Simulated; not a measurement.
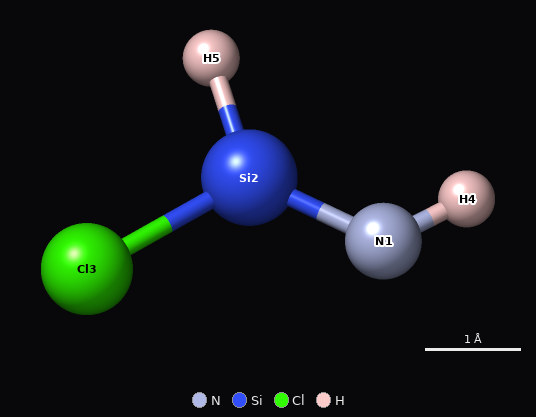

Fig. 1: The structure (ball-and-stick view, seen at a tilt; atoms are numbered from 1 in the order of the input). Bond lengths as drawn: Cl–Si 2.05 Å, H–N 1.02 Å, H–Si 1.48 Å and N–Si 1.60 Å.

# Run report: SiNH2Cl, single-point calculation

SiNH2Cl, computed with r2SCAN/def2-SVP, RKS.

The geometry was optimised with B3LYP/def2-SVP.

## Input
```yaml
crystal:
  periodic: [false, false, false]
  atoms:
    - {symbol: N, position_ang: [-0.730870, 1.071149, -0.922731]}
    - {symbol: Si, position_ang: [-0.644100, 0.024919, 0.278424]}
    - {symbol: Cl, position_ang: [-1.052788, -1.946180, -0.095154]}
    - {symbol: H, position_ang: [-0.535601, 2.061337, -0.781450]}
    - {symbol: H, position_ang: [-0.310541, 0.149575, 1.719611]}
basis:
  gaussian:
    orbitals: def2-SVP
hamiltonian:
  xc: {name: r2SCAN}
```

Run on 1 thread of Intel Xeon (Granite Rapids), 32 GiB of memory available, shared host.

Command:
```bash
dft run input.yaml --threads 1 --pin off --max-ram 3480MiB --events-out events.jsonl --progress --plain --runs-dir runs
```

## What the program printed
```
Functional definition: r2SCAN
  name "r2SCAN"
  parameter k0 = 0.174
  parameter k1 = 0.065
  parameter a1 = 4.9479
  exchange = r2scan_x(k0 = k0, k1 = k1, a1 = a1)
  correlation = r2scan_c
679 factors; their error is unknown
mean field evaluation 1: about -21903.0663 eV, gradient 6.6e1 eV
mean field evaluation 2: about -21800.1736 eV, gradient 1.5e2 eV
mean field evaluation 4: about -21912.9104 eV, gradient 9.4e0 eV
mean field evaluation 8: about -21913.1272 eV, gradient 1.2e-1 eV
mean field evaluation 16: about -21913.0751 eV, gradient 1.5e-5 eV
mean field -21913.07513226 eV, -805.2906578946 hartree, gradient 1.5e-5 eV, S^2 0.000000; 0 other end points of the search recorded, 0 dependent functions left out
reference -21913.07513900 eV, -805.2906581425 hartree; 20, 20 occupied and 40, 40 virtual orbitals, 679 factors
Total energy: -21913.07513900 eV, -805.2906581425 hartree
```

## Summary

| quantity | value |
| --- | --- |
| outcome | converged |
| total energy | −805.290658 hartree |
| basis functions | 60 |
| SCF solution under orbital rotations | stable |
| wall time | 1.1 s |
| peak memory | 0.11 GiB |
